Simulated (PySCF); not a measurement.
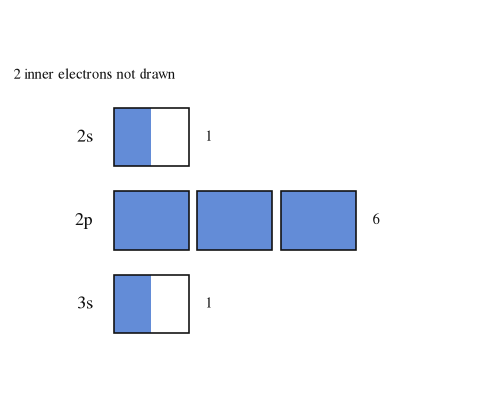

**Figure 1.** The outer shells of the nominal configuration: a box for each of the 2l + 1 orbitals, shaded by the share of the shell that is filled, with the electron count at the right.

Atomic calculation, with input and output: Ne

- system: Ne, configuration 1s2 2s1 2p6 3s1, multiplicity 3.
- method: unrestricted PBE0, aug-cc-pCVTZ-DK plus 1 even-tempered diffuse shell per l, spin-free X2C-1e, Gaussian nucleus (PySCF)

## The input
```python
from pyscf import gto, scf, dft, mp, cc
import basis_set_exchange as bse
mol = gto.M(atom="Ne 0 0 0", charge=0, spin=2, symmetry="D2h",
            basis=gto.basis.parse(bse.get_basis("aug-cc-pCVTZ-DK", elements=["Ne"], fmt="nwchem", augment_diffuse=1)),
            nucmod="G")
mf = dft.UKS(mol, xc="PBE0").sfx2c1e()
mf.irrep_nelec = {'Ag': (3, 1), 'B1u': (1, 1), 'B2u': (1, 1), 'B3u': (1, 1)}
mf.kernel()
```

The script is an equivalent of what the driver set up; the driver started from orbitals of its own, so the log can be shorter than this script's would be, and it computed the properties (radii, ⟨L²⟩, response) afterwards. It held the occupations shell by shell, which the script's counts by irreducible representation don't always enforce.

Hardware: 1 CPU thread, shared host.

## Log (extracts)
```
damping factor = 0
level_shift factor = 0
DIIS = <class 'pyscf.scf.diis.CDIIS'>
diis_start_cycle = 1
diis_space = 10
diis_damp = 0
SCF conv_tol = 1e-09
SCF conv_tol_grad = None
number electrons alpha = 6  beta = 4
XC functionals = PBE0
    C. Adamo and V. Barone.,  J. Chem. Phys. 110, 6158 (1999)
    M. Ernzerhof and G. E. Scuseria.,  J. Chem. Phys. 110, 5029 (1999)
cycle= 1 E= -127.469460150403  delta_E= -0.00359  |g|= 0.0214  |ddm|= 0.151
cycle= 2 E= -127.469554437433  delta_E= -9.43e-05  |g|= 0.0127  |ddm|= 0.0402
cycle= 3 E= -127.46958556658  delta_E= -3.11e-05  |g|= 0.00238  |ddm|= 0.0154
cycle= 4 E= -127.469587528433  delta_E= -1.96e-06  |g|= 0.000217  |ddm|= 0.00616
cycle= 5 E= -127.469587545352  delta_E= -1.69e-08  |g|= 1.63e-05  |ddm|= 0.000722
cycle= 6 E= -127.469587545421  delta_E= -6.91e-11  |g|= 6.03e-07  |ddm|= 3.61e-05
converged SCF energy = -127.469587545421  <S^2> = 2.0013606  2S+1 = 3.0009069
```

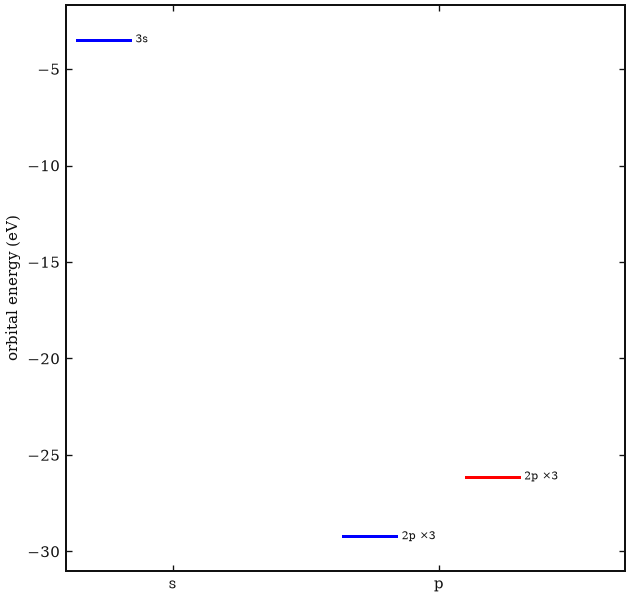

**Figure 2.** Orbital energies of the mean field, from the top down to −29.2 eV, by angular momentum, α spin at the left of each column and β at the right; ×n counts the orbitals under one label. Empty levels that the record names by l alone aren't drawn. The highest filled orbital is 3s α at −3.47 eV, the lowest empty one s β at −45.4 eV.

## Key numbers

- outcome: converged
- total energy: −127.469588 hartree
- ⟨S²⟩: 2.001
- SCF iterations: 6
- CPU time: 9.4 s (integrals apart)

## Remarks

The driver held the occupations shell by shell, and empty s levels lie below the filled 2p. This is not the ground configuration of the species. Limits: unstable response matrix: no polarizability.
